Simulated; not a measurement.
**H started in the widest void in zincblende ZnSe, 65 atoms, charge −1**

Aim: the barrier for an atom's jump, from a relaxed start and a climbing-image band; single points by other levels frame it (PBEsol and HSE06).

Program: an electronic-structure code, PAW, plane waves. These are calculated values, not measurements.

### 1 The starting cell

65 atoms (32 Zn, 32 Se, 1 H); a = 11.267 Å, b = 11.267 Å, c = 11.267 Å, α = 90.00°, β = 90.00°, γ = 90.00°. All atoms were shaken off their sites by about 0.02 Å along each axis. Defect site 1: (0.500, 0.500, 0.750).

Plan of the steps: (2) PBEsol relaxation at the single k point (¼, ¼, ¼), on 1 × NVIDIA GB200 with 8 threads of Arm Neoverse-V2; (3) HSE06 single point at the single k point (¼, ¼, ¼), on 1 × NVIDIA GB200 with 8 threads of Arm Neoverse-V2; (4) PBEsol band at the single k point (¼, ¼, ¼), on 1 × NVIDIA GB200 with 8 threads of Arm Neoverse-V2; (5) HSE06 single point at the single k point (¼, ¼, ¼), on 1 × NVIDIA GB200 with 8 threads of Arm Neoverse-V2.

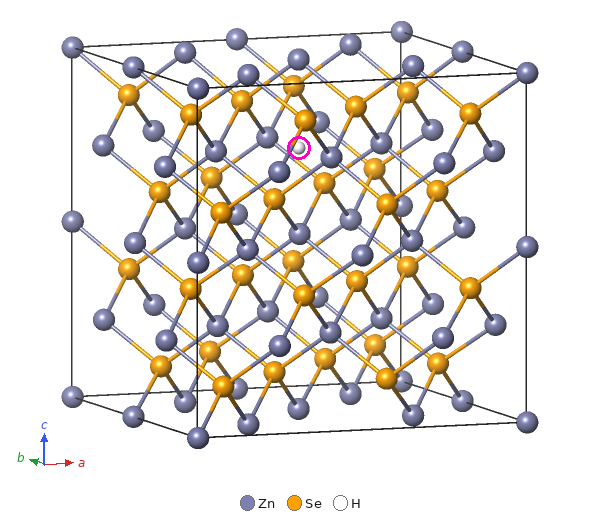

The starting cell, seen slightly off an axis (zinc blue, selenium orange, hydrogen white). Rings mark the defect. Atoms on faces are repeated.

### 2 Relaxation of the positions (PBEsol)

in.yaml reads:

```yaml
crystal:
  lattice:
    - [11.266746, 0.000000, 0.000000]
    - [0.000000, 11.266746, 0.000000]
    - [0.000000, 0.000000, 11.266746]
  atoms:
    - { symbol: Zn, position: [0.001967, 0.998465, 0.999304] }
    - { symbol: Zn, position: [0.002666, 0.999738, 0.501012] }
    - { symbol: Zn, position: [0.997670, 0.502340, 0.001182] }
    - { symbol: Zn, position: [0.000435, 0.496834, 0.498733] }
    - { symbol: Zn, position: [0.500177, 0.996365, 0.001074] }
    - { symbol: Zn, position: [0.501913, 0.000670, 0.499426] }
    - { symbol: Zn, position: [0.498863, 0.501794, 0.001290] }
    - { symbol: Zn, position: [0.500949, 0.498370, 0.502297] }
    - { symbol: Zn, position: [0.250271, 0.249732, 0.997948] }
    - { symbol: Zn, position: [0.248565, 0.250347, 0.497366] }
    - { symbol: Zn, position: [0.249425, 0.751007, 0.002757] }
    - { symbol: Zn, position: [0.249960, 0.752672, 0.499493] }
    - { symbol: Zn, position: [0.751963, 0.251980, 0.000519] }
    - { symbol: Zn, position: [0.747996, 0.249438, 0.500949] }
    - { symbol: Zn, position: [0.751305, 0.748773, 0.003430] }
    - { symbol: Zn, position: [0.751825, 0.748924, 0.502472] }
    - { symbol: Zn, position: [0.249862, 0.998289, 0.251758] }
    - { symbol: Zn, position: [0.249844, 0.002314, 0.749281] }
    - { symbol: Zn, position: [0.251723, 0.497659, 0.250032] }
    - { symbol: Zn, position: [0.248042, 0.502819, 0.749645] }
    - { symbol: Zn, position: [0.747430, 0.002519, 0.251707] }
    - { symbol: Zn, position: [0.750888, 0.000952, 0.751874] }
    - { symbol: Zn, position: [0.749394, 0.497165, 0.249881] }
    - { symbol: Zn, position: [0.749243, 0.498069, 0.750613] }
    - { symbol: Zn, position: [0.000991, 0.248612, 0.249174] }
    - { symbol: Zn, position: [0.997301, 0.250634, 0.746168] }
    - { symbol: Zn, position: [0.002623, 0.750906, 0.249385] }
    - { symbol: Zn, position: [0.998036, 0.744327, 0.749052] }
    - { symbol: Zn, position: [0.499918, 0.249861, 0.249398] }
    - { symbol: Zn, position: [0.502816, 0.249773, 0.750743] }
    - { symbol: Zn, position: [0.500794, 0.750943, 0.251080] }
    - { symbol: Zn, position: [0.499068, 0.751174, 0.748554] }
    - { symbol: Se, position: [0.126390, 0.124679, 0.126077] }
    - { symbol: Se, position: [0.121939, 0.127625, 0.623651] }
    - { symbol: Se, position: [0.126922, 0.622282, 0.125653] }
    - { symbol: Se, position: [0.123528, 0.623640, 0.624526] }
    - { symbol: Se, position: [0.622620, 0.123461, 0.126743] }
    - { symbol: Se, position: [0.624184, 0.122666, 0.625649] }
    - { symbol: Se, position: [0.626505, 0.623619, 0.124392] }
    - { symbol: Se, position: [0.624652, 0.624947, 0.627367] }
    - { symbol: Se, position: [0.378422, 0.377295, 0.126752] }
    - { symbol: Se, position: [0.375917, 0.372130, 0.622429] }
    - { symbol: Se, position: [0.372105, 0.874480, 0.126946] }
    - { symbol: Se, position: [0.377648, 0.876060, 0.624612] }
    - { symbol: Se, position: [0.874347, 0.374732, 0.129225] }
    - { symbol: Se, position: [0.872474, 0.374465, 0.623633] }
    - { symbol: Se, position: [0.873609, 0.873670, 0.123356] }
    - { symbol: Se, position: [0.873452, 0.877170, 0.627217] }
    - { symbol: Se, position: [0.373404, 0.127802, 0.375549] }
    - { symbol: Se, position: [0.376347, 0.126563, 0.876000] }
    - { symbol: Se, position: [0.376825, 0.625199, 0.375098] }
    - { symbol: Se, position: [0.374475, 0.624917, 0.873483] }
    - { symbol: Se, position: [0.877023, 0.122800, 0.374546] }
    - { symbol: Se, position: [0.876837, 0.123854, 0.873819] }
    - { symbol: Se, position: [0.876526, 0.621663, 0.377031] }
    - { symbol: Se, position: [0.877869, 0.624246, 0.875587] }
    - { symbol: Se, position: [0.122540, 0.374047, 0.376823] }
    - { symbol: Se, position: [0.123954, 0.374758, 0.875237] }
    - { symbol: Se, position: [0.124831, 0.871142, 0.374755] }
    - { symbol: Se, position: [0.125677, 0.875994, 0.872289] }
    - { symbol: Se, position: [0.627863, 0.373827, 0.376273] }
    - { symbol: Se, position: [0.625330, 0.376335, 0.875512] }
    - { symbol: Se, position: [0.626601, 0.877719, 0.374376] }
    - { symbol: Se, position: [0.625867, 0.872549, 0.876388] }
    - { symbol: H, position: [0.498939, 0.499429, 0.748447] }
  symmetry: { detect: false }
kpoints:
  mp_grid: { grid: [1, 1, 1], shift: [0.25, 0.25, 0.25] }
hamiltonian:
  xc: pbesol
total_charge: -1
scf:
  occupations: { method: fermi_dirac, width: 0.01 }
relax:
  f_tol: 0.03
  max_steps: 80
  escape_saddle: false
  adjacent_minimum: "off"
output:
  forces: true
  eigenvalues: true
  populations: true
  charged_corrections: { epsilon: 8.6 }
```

Started as:

```
$ dft run in.yaml --threads 8 --pin off --max-ram 118750MiB --runs-dir r --events-out ev --progress --plain --backend cuda --devices 0, --max-vram 170GiB
```

Only the run's report was kept, not its log:

| item | value |
| --- | --- |
| plane waves | 28017 |
| k points | 1 |
| bands | 539 |
| electrons | 898 |
| SCF iterations of the last step | 3 |
| free energy (eV) | -278612.7184 |
| E at zero smearing (eV) | -278612.7184 |
| Fermi energy (eV) | 8.160 |
| largest force (eV/Å) | 0.031 on atom 40 |
| monopole term (eV) | 0.211 |

It took 15 s on 1 × NVIDIA GB200 with 8 threads of Arm Neoverse-V2, shared host; peak host memory 2.1 GiB.

The walk:

| accepted step | energy change (eV) | largest force component (eV/Å) | SCF cycles |
| --- | --- | --- | --- |
| 1 | 0.000 | 0.494 | 9 |
| 2 | -0.319 | 0.247 | 7 |
| 3 | -0.426 | 0.151 | 7 |
| 4 | -0.541 | 0.217 | 7 |
| 5 | -0.700 | 0.290 | 7 |
| 6 | -0.892 | 0.358 | 6 |
| 7 | -1.085 | 0.362 | 6 |
| 8 | -1.279 | 0.341 | 6 |
| 9 | -1.435 | 0.299 | 6 |
| 10 | -1.561 | 0.259 | 6 |
| 11 | -1.666 | 0.189 | 6 |
| 12 | -1.728 | 0.068 | 6 |
| 13 | -1.737 | 0.059 | 9 |
| 14 | -1.744 | 0.073 | 7 |
| 15 | -1.766 | 0.082 | 7 |
| 16 | -1.779 | 0.030 | 6 |
| 17 | -1.779 | 0.030 | 4 |
| 18 | -1.780 | 0.032 | 6 |
| 19 | -1.780 | 0.022 | 5 |
| 20 | -1.780 | 0.022 | 3 |

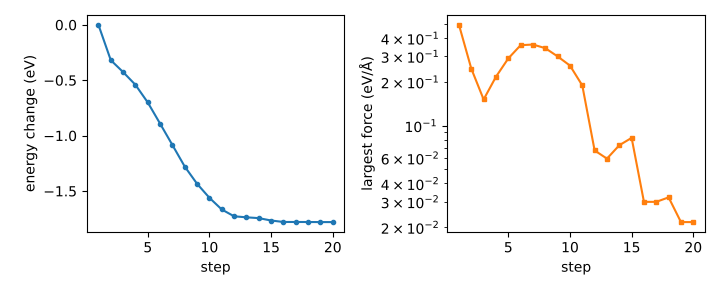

Energy and largest force component along the relaxation.

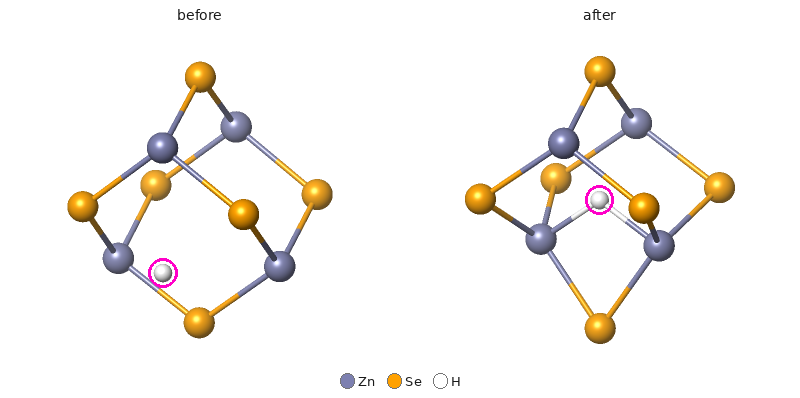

Close-up of the defect before (left) and after (right) the relaxation. The placed atom is ringed.

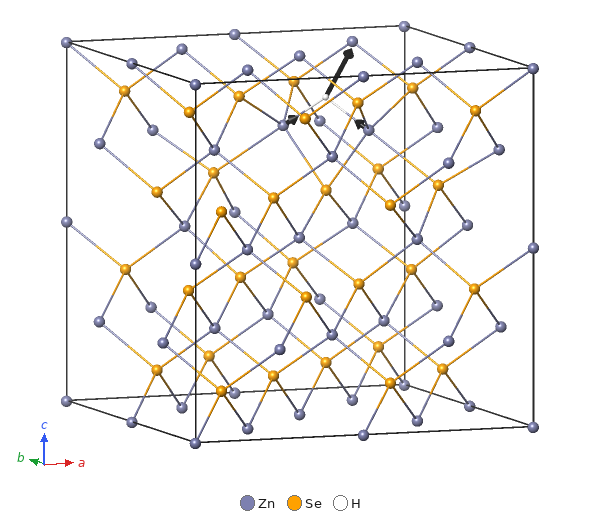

The relaxed cell; black arrows show the larger shifts of the atoms.

Distances from the placed atom H65:

| atom | before (Å) | after (Å) | own shift (Å) |
| --- | --- | --- | --- |
| Zn32 | 2.836 | 1.753 | 0.635 |
| Zn24 | 2.820 | 1.755 | 0.607 |
| Zn7 | 2.849 | 2.501 | 0.078 |
| Zn15 | 4.922 | 2.541 | 0.080 |
| Se62 | 2.450 | 2.900 | 0.156 |
| Se52 | 2.439 | 2.901 | 0.137 |
| Se40 | 2.422 | 2.929 | 0.284 |
| Se39 | 4.687 | 2.929 | 0.049 |

Top filled level 7.131 eV, lowest empty level 9.189 eV: 2.06 eV apart at the single k point (¼, ¼, ¼).

### 3 HSE06 single point

in.yaml reads:

```yaml
crystal:
  lattice:
    - [11.266746, 0.000000, 0.000000]
    - [0.000000, 11.266746, 0.000000]
    - [0.000000, 0.000000, 11.266746]
  atoms:
    - { symbol: Zn, position: [0.998277, 0.997832, 0.997862] }
    - { symbol: Zn, position: [0.999384, 0.998941, 0.497475] }
    - { symbol: Zn, position: [0.000602, 0.496332, 0.997823] }
    - { symbol: Zn, position: [0.992845, 0.493840, 0.503283] }
    - { symbol: Zn, position: [0.496820, 0.000132, 0.997810] }
    - { symbol: Zn, position: [0.494317, 0.992396, 0.503279] }
    - { symbol: Zn, position: [0.496961, 0.496493, 0.997242] }
    - { symbol: Zn, position: [0.495505, 0.495044, 0.490858] }
    - { symbol: Zn, position: [0.248381, 0.247931, 0.998008] }
    - { symbol: Zn, position: [0.247637, 0.247197, 0.497706] }
    - { symbol: Zn, position: [0.245315, 0.749280, 0.997688] }
    - { symbol: Zn, position: [0.254504, 0.752540, 0.503059] }
    - { symbol: Zn, position: [0.749759, 0.244841, 0.997694] }
    - { symbol: Zn, position: [0.753011, 0.254062, 0.503061] }
    - { symbol: Zn, position: [0.749608, 0.749150, 0.996569] }
    - { symbol: Zn, position: [0.751753, 0.751296, 0.489261] }
    - { symbol: Zn, position: [0.248581, 0.997780, 0.248529] }
    - { symbol: Zn, position: [0.252310, 0.994043, 0.742432] }
    - { symbol: Zn, position: [0.246307, 0.497288, 0.249021] }
    - { symbol: Zn, position: [0.244990, 0.496949, 0.746006] }
    - { symbol: Zn, position: [0.749051, 0.000006, 0.248659] }
    - { symbol: Zn, position: [0.749361, 0.001200, 0.745290] }
    - { symbol: Zn, position: [0.747625, 0.498514, 0.247248] }
    - { symbol: Zn, position: [0.714938, 0.530686, 0.776279] }
    - { symbol: Zn, position: [0.998228, 0.248133, 0.248537] }
    - { symbol: Zn, position: [0.994486, 0.251872, 0.742420] }
    - { symbol: Zn, position: [0.000446, 0.748585, 0.248664] }
    - { symbol: Zn, position: [0.001651, 0.748896, 0.745304] }
    - { symbol: Zn, position: [0.497759, 0.245859, 0.249027] }
    - { symbol: Zn, position: [0.497429, 0.244532, 0.746024] }
    - { symbol: Zn, position: [0.498985, 0.747164, 0.247231] }
    - { symbol: Zn, position: [0.531309, 0.714311, 0.776431] }
    - { symbol: Se, position: [0.123040, 0.122576, 0.123253] }
    - { symbol: Se, position: [0.123265, 0.122784, 0.623264] }
    - { symbol: Se, position: [0.122917, 0.622596, 0.123225] }
    - { symbol: Se, position: [0.123487, 0.622849, 0.619378] }
    - { symbol: Se, position: [0.623049, 0.122454, 0.123230] }
    - { symbol: Se, position: [0.623313, 0.123039, 0.619371] }
    - { symbol: Se, position: [0.622976, 0.622522, 0.122176] }
    - { symbol: Se, position: [0.623665, 0.623230, 0.602217] }
    - { symbol: Se, position: [0.371638, 0.371169, 0.125591] }
    - { symbol: Se, position: [0.373015, 0.372542, 0.621655] }
    - { symbol: Se, position: [0.372606, 0.872658, 0.121942] }
    - { symbol: Se, position: [0.382722, 0.863809, 0.633403] }
    - { symbol: Se, position: [0.873113, 0.372147, 0.121951] }
    - { symbol: Se, position: [0.864240, 0.382287, 0.633431] }
    - { symbol: Se, position: [0.874345, 0.873883, 0.125050] }
    - { symbol: Se, position: [0.873319, 0.872856, 0.620875] }
    - { symbol: Se, position: [0.373389, 0.120687, 0.374659] }
    - { symbol: Se, position: [0.370648, 0.122009, 0.871775] }
    - { symbol: Se, position: [0.370618, 0.623914, 0.370717] }
    - { symbol: Se, position: [0.364484, 0.618488, 0.876111] }
    - { symbol: Se, position: [0.872948, 0.124724, 0.374466] }
    - { symbol: Se, position: [0.875427, 0.122901, 0.871393] }
    - { symbol: Se, position: [0.875972, 0.621346, 0.370288] }
    - { symbol: Se, position: [0.881388, 0.626461, 0.875124] }
    - { symbol: Se, position: [0.121154, 0.372920, 0.374654] }
    - { symbol: Se, position: [0.122473, 0.370183, 0.871764] }
    - { symbol: Se, position: [0.125192, 0.872479, 0.374468] }
    - { symbol: Se, position: [0.123360, 0.874949, 0.871408] }
    - { symbol: Se, position: [0.624373, 0.370155, 0.370730] }
    - { symbol: Se, position: [0.618946, 0.364024, 0.876134] }
    - { symbol: Se, position: [0.621811, 0.875510, 0.370272] }
    - { symbol: Se, position: [0.626910, 0.880930, 0.875093] }
    - { symbol: H, position: [0.621608, 0.621025, 0.862191] }
  symmetry: { detect: false }
kpoints:
  mp_grid: { grid: [1, 1, 1], shift: [0.25, 0.25, 0.25] }
hamiltonian:
  xc: hse06
total_charge: -1
scf:
  occupations: { method: fermi_dirac, width: 0.01 }
output:
  forces: true
  eigenvalues: true
  populations: true
  charged_corrections: { epsilon: 8.6 }
  eigenstates: { kpoints: [[0.25, 0.25, 0.25]], e_range: [-6.0, 6.0], localisation: true }
```

Started as:

```
$ dft run in.yaml --threads 8 --pin off --max-ram 118750MiB --runs-dir r --events-out ev --progress --plain --backend cuda --devices 0, --max-vram 170GiB
```

The log of this run was not kept. Its report gave:

| item | value |
| --- | --- |
| plane waves | 28017 |
| k points | 1 |
| bands | 539 |
| electrons | 898 |
| SCF iterations | 21 |
| outer exchange loops | 2 |
| free energy (eV) | -281323.5941 |
| E at zero smearing (eV) | -281323.5941 |
| Fermi energy (eV) | 8.238 |
| largest force (eV/Å) | 0.051 on atom 32 |
| monopole term (eV) | 0.211 |

It took 40 s on 1 × NVIDIA GB200 with 8 threads of Arm Neoverse-V2, shared host; peak host memory 5.3 GiB.

At the single k point (¼, ¼, ¼) the filled levels end at 6.614 eV and the empty ones begin at 9.862 eV, a spacing of 3.25 eV.

The states next to the gap (eigenstates.tsv), from the top filled level:

| level (eV) | spin | filling | atoms sharing it | main element | its share | largest atom |
| --- | --- | --- | --- | --- | --- | --- |
| -0.40 | both | 2.00 | 48.2 | Se | 0.78 | – |
| -0.34 | both | 2.00 | 31.9 | Se | 0.80 | – |
| 0.00 | both | 2.00 | 9.7 | Se | 0.49 | H65 (0.27) |
| 3.25 | both | 0.00 | 61.0 | Zn | 0.55 | – |
| 3.56 | both | 0.00 | 60.9 | Zn | 0.57 | – |

Forces by HSE06 reach 0.05 eV/Å at most on these atoms (on Zn32).

### 4 Elastic band between the two sites

in.yaml, as its differences from that of step 3:

```diff
@@ -75,3 +75,3 @@
 hamiltonian:
-  xc: hse06
+  xc: pbesol
 total_charge: -1
@@ -79,7 +79,72 @@
   occupations: { method: fermi_dirac, width: 0.01 }
-output:
-  forces: true
-  eigenvalues: true
-  populations: true
-  charged_corrections: { epsilon: 8.6 }
-  eigenstates: { kpoints: [[0.25, 0.25, 0.25]], e_range: [-6.0, 6.0], localisation: true }
+neb:
+  images: 5
+  f_tol: 0.06
+  max_iterations: 90
+  relax_end_points: true
+  final_atoms:
+    - { symbol: Zn, position: [0.998277, 0.997832, 0.997862] }
+    - { symbol: Zn, position: [0.999384, 0.998941, 0.497475] }
+    - { symbol: Zn, position: [0.000602, 0.496332, 0.997823] }
+    - { symbol: Zn, position: [0.992845, 0.493840, 0.503283] }
+    - { symbol: Zn, position: [0.496820, 0.000132, 0.997810] }
+    - { symbol: Zn, position: [0.494317, 0.992396, 0.503279] }
+    - { symbol: Zn, position: [0.496961, 0.496493, 0.997242] }
+    - { symbol: Zn, position: [0.495505, 0.495044, 0.490858] }
+    - { symbol: Zn, position: [0.248381, 0.247931, 0.998008] }
+    - { symbol: Zn, position: [0.247637, 0.247197, 0.497706] }
+    - { symbol: Zn, position: [0.245315, 0.749280, 0.997688] }
+    - { symbol: Zn, position: [0.254504, 0.752540, 0.503059] }
+    - { symbol: Zn, position: [0.749759, 0.244841, 0.997694] }
+    - { symbol: Zn, position: [0.753011, 0.254062, 0.503061] }
+    - { symbol: Zn, position: [0.749608, 0.749150, 0.996569] }
+    - { symbol: Zn, position: [0.751753, 0.751296, 0.489261] }
+    - { symbol: Zn, position: [0.248581, 0.997780, 0.248529] }
+    - { symbol: Zn, position: [0.252310, 0.994043, 0.742432] }
+    - { symbol: Zn, position: [0.246307, 0.497288, 0.249021] }
+    - { symbol: Zn, position: [0.244990, 0.496949, 0.746006] }
+    - { symbol: Zn, position: [0.749051, 0.000006, 0.248659] }
+    - { symbol: Zn, position: [0.749361, 0.001200, 0.745290] }
+    - { symbol: Zn, position: [0.747625, 0.498514, 0.247248] }
+    - { symbol: Zn, position: [0.714938, 0.530686, 0.776279] }
+    - { symbol: Zn, position: [0.998228, 0.248133, 0.248537] }
+    - { symbol: Zn, position: [0.994486, 0.251872, 0.742420] }
+    - { symbol: Zn, position: [0.000446, 0.748585, 0.248664] }
+    - { symbol: Zn, position: [0.001651, 0.748896, 0.745304] }
+    - { symbol: Zn, position: [0.497759, 0.245859, 0.249027] }
+    - { symbol: Zn, position: [0.497429, 0.244532, 0.746024] }
+    - { symbol: Zn, position: [0.498985, 0.747164, 0.247231] }
+    - { symbol: Zn, position: [0.531309, 0.714311, 0.776431] }
+    - { symbol: Se, position: [0.123040, 0.122576, 0.123253] }
+    - { symbol: Se, position: [0.123265, 0.122784, 0.623264] }
+    - { symbol: Se, position: [0.122917, 0.622596, 0.123225] }
+    - { symbol: Se, position: [0.123487, 0.622849, 0.619378] }
+    - { symbol: Se, position: [0.623049, 0.122454, 0.123230] }
+    - { symbol: Se, position: [0.623313, 0.123039, 0.619371] }
+    - { symbol: Se, position: [0.622976, 0.622522, 0.122176] }
+    - { symbol: Se, position: [0.623665, 0.623230, 0.602217] }
+    - { symbol: Se, position: [0.371638, 0.371169, 0.125591] }
+    - { symbol: Se, position: [0.373015, 0.372542, 0.621655] }
+    - { symbol: Se, position: [0.372606, 0.872658, 0.121942] }
+    - { symbol: Se, position: [0.382722, 0.863809, 0.633403] }
+    - { symbol: Se, position: [0.873113, 0.372147, 0.121951] }
+    - { symbol: Se, position: [0.864240, 0.382287, 0.633431] }
+    - { symbol: Se, position: [0.874345, 0.873883, 0.125050] }
+    - { symbol: Se, position: [0.873319, 0.872856, 0.620875] }
+    - { symbol: Se, position: [0.373389, 0.120687, 0.374659] }
+    - { symbol: Se, position: [0.370648, 0.122009, 0.871775] }
+    - { symbol: Se, position: [0.370618, 0.623914, 0.370717] }
+    - { symbol: Se, position: [0.364484, 0.618488, 0.876111] }
+    - { symbol: Se, position: [0.872948, 0.124724, 0.374466] }
+    - { symbol: Se, position: [0.875427, 0.122901, 0.871393] }
+    - { symbol: Se, position: [0.875972, 0.621346, 0.370288] }
+    - { symbol: Se, position: [0.881388, 0.626461, 0.875124] }
+    - { symbol: Se, position: [0.121154, 0.372920, 0.374654] }
+    - { symbol: Se, position: [0.122473, 0.370183, 0.871764] }
+    - { symbol: Se, position: [0.125192, 0.872479, 0.374468] }
+    - { symbol: Se, position: [0.123360, 0.874949, 0.871408] }
+    - { symbol: Se, position: [0.624373, 0.370155, 0.370730] }
+    - { symbol: Se, position: [0.618946, 0.364024, 0.876134] }
+    - { symbol: Se, position: [0.621811, 0.875510, 0.370272] }
+    - { symbol: Se, position: [0.626910, 0.880930, 0.875093] }
+    - { symbol: H, position: [0.746608, 0.496025, 0.987191] }
```

Started as:

```
$ dft run in.yaml --threads 8 --pin off --max-ram 118750MiB --runs-dir r --events-out ev --progress --plain --backend cuda --devices 0, --max-vram 170GiB
```

Only the run's report was kept, not its log:

| item | value |
| --- | --- |
| plane waves | 28017 |
| k points | 1 |
| bands | 539 |
| electrons | 898 |
| SCF iterations of the last step | 6 |
| free energy (eV) | -278611.8360 |
| E at zero smearing (eV) | -278611.8360 |
| Fermi energy (eV) | 8.544 |
| largest force (eV/Å) | 0.010 on atom 15 |

Wall time 52 s (1 × NVIDIA GB200 with 8 threads of Arm Neoverse-V2, shared host); peak host memory 3.2 GiB.

The converged band, image by image:

| image | path (Å) | energy (eV) | H65: x | y | z (Å) |
| --- | --- | --- | --- | --- | --- |
| 0 | 0.00 | 0.000 | 7.003 | 6.997 | 9.714 |
| 1 | 1.10 | -0.009 | 7.217 | 6.995 | 9.934 |
| 2 | 2.19 | 0.512 | 7.702 | 6.603 | 10.472 |
| 3 | 3.29 | 0.883 | 8.353 | 6.343 | 11.167 |
| 4 | 4.15 | 0.709 | 8.890 | 6.405 | 11.709 |
| 5 | 5.01 | 0.242 | 9.420 | 6.633 | 12.153 |
| 6 | 5.88 | 0.000 | 9.800 | 6.977 | 12.511 |

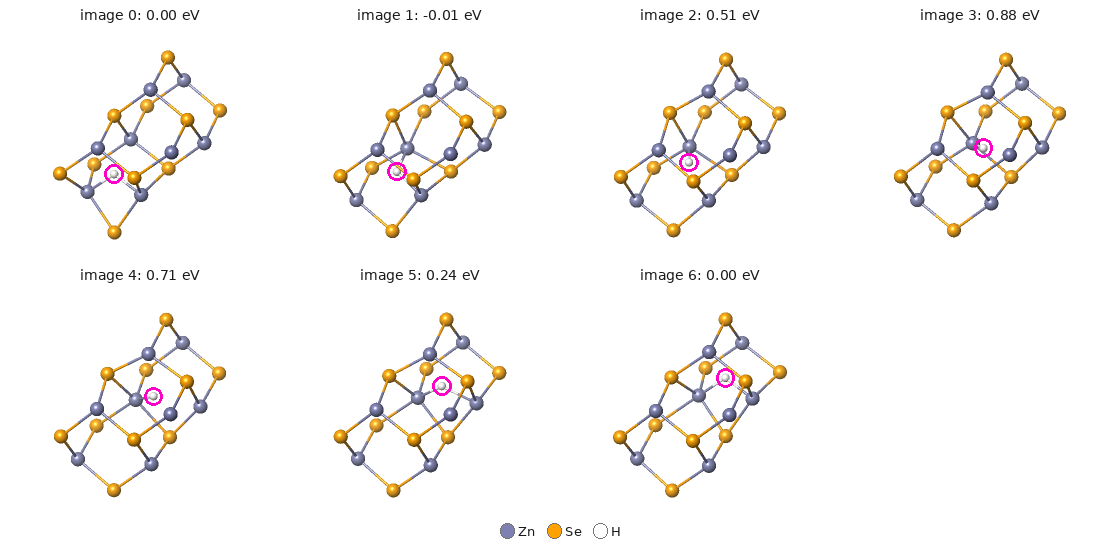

The atoms about the path in each image; H65 is ringed.

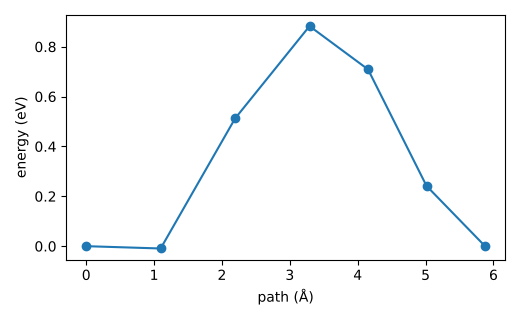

Energy along the path.

At the highest image the nearest atoms to H65 are Zn15 at 1.62 Å, Se56 at 2.52 Å, Se39 at 2.52 Å, Zn24 at 2.79 Å, Zn7 at 2.79 Å.

The barrier read from these images is 0.88 eV, at the single k point (¼, ¼, ¼) in a cell of 65 atoms.

(Part 1 of 2 ends here.)
